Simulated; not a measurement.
**1T-PbCl2 monolayer in a perpendicular field**

Wanted: the out-of-plane response of the 1T-PbCl2 monolayer. A positive field points along +c.

Method: plane-wave DFT, PBE-D3(BJ), built-in PAW.

## Step 1: Starting point

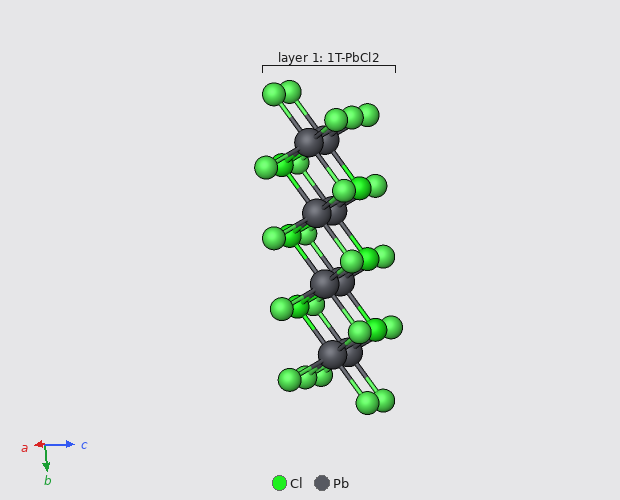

Start, viewed from the side, with the c axis across the page; chlorine green, lead dark grey. 1×3×1 cells are drawn. Some periodic images of atoms are drawn too.

The cell holds 3 atoms: 2 Cl and 1 Pb. Its edges and angles: a = 3.375 Å, b = 3.375 Å, c = 36.794 Å, α = 90.0°, β = 90.0°, γ = 120.0°. Vacuum lies along c.

## Step 2: Relaxation

The starting cell is a guess, so the in-plane lattice and the atoms are relaxed first, with the slab cut off from its images along the normal.

Contents of input.yaml:

```yaml
crystal:
  lattice:
    - [3.374642, 0.0, 0.0]
    - [-1.687321, 2.9225257007, 0.0]
    - [0.0, 0.0, 36.7943112867]
  atoms:
    - { symbol: Cl, position: [0.6666666667, 0.3333333333, 0.4606690384] }
    - { symbol: Pb, position: [0.0, 0.0, 0.5] }
    - { symbol: Cl, position: [0.3333333333, 0.6666666667, 0.5393309616] }
  periodic: [true, true, false]
kpoints:
  mp_grid: { grid: [12, 12, 1] }
hamiltonian:
  xc: pbe
  dispersion: d3bj
scf:
  occupations: { method: fermi_dirac, width: 0.05 }
  convergence: { dr2_threshold: 1.0e-09 }
relax:
  f_tol: 0.004
  max_steps: 90
  cell: {}
output:
  write_potential: true
  write_density: true
  volumetric_format: npy
```

Command:

```console
dft run input.yaml --threads 2 --pin off --max-ram 3072MiB --backend cpu --events-out ev --progress --plain --runs-dir out
```

Then come: atoms held, field 0, start network; atoms held, field 0.1 V/Å; single point, field -0.1 V/Å; response, atoms held. Settings of the main run: cutoff 420 eV, 18×18×1 k-mesh, smearing width 0.02585 eV, 1 layers, stack 1T-PbCl2 monolayer, PAW set soft 2.

**Question.** What will these runs give for the gap without field; and equivalent conductor thickness, atoms held?

The induced dipole equals that of a perfect conductor 4.03 Å thick, while the outer atoms lie 3.04 Å apart; an out-of-plane ε follows only once a thickness t is chosen, by 1 − 1/ε = 4.03 Å / t. The gap stays within 0.01 eV of 3.11 eV over the fields run, up to 0.1 V/Å in size. Semilocal functionals give gaps that are too small, and excitons are not included.

| Property | Result |
| --- | --- |
| gap without field | 3.11 eV |
| ionisation energy, upper face | 7.35 eV |
| electron affinity, upper face | 4.23 eV |
| equivalent conductor thickness, atoms held | 4.03 Å |

Spin-orbit coupling is left out, which matters for the bands of elements this heavy.

Wall times in the study that this comes from, which may hold more runs than are used here (PBE-D3(BJ), PbCl2, 3 atoms, cutoff 420 eV), all on 2 threads of Arm Neoverse V1, shared host:

| run | k-mesh | runs | wall time |
| --- | --- | --- | --- |
| cell relaxation | 12×12×1 | 1 | 79 s |
| SCF, bands and DOS | 18×18×1 | 1 | 21 s |
| SCF and bands | 18×18×1 | 2 | 22 s each |

[Logs are printed without paths, hosts, clocks, repeated set-up lines and the standing remarks that a program may print on its own settings, such as how far it seeks lower states.]

[Hosts, paths, dates, database ids (printed as entryN), source tags and the programs' standing remarks are cut or masked in the printed files.]

[Maps of the electrostatic potential energy from the program leave out the sawtooth potential of an applied field or a dipole correction, so their vacuum need not be flat; planar profiles and work functions include it.]
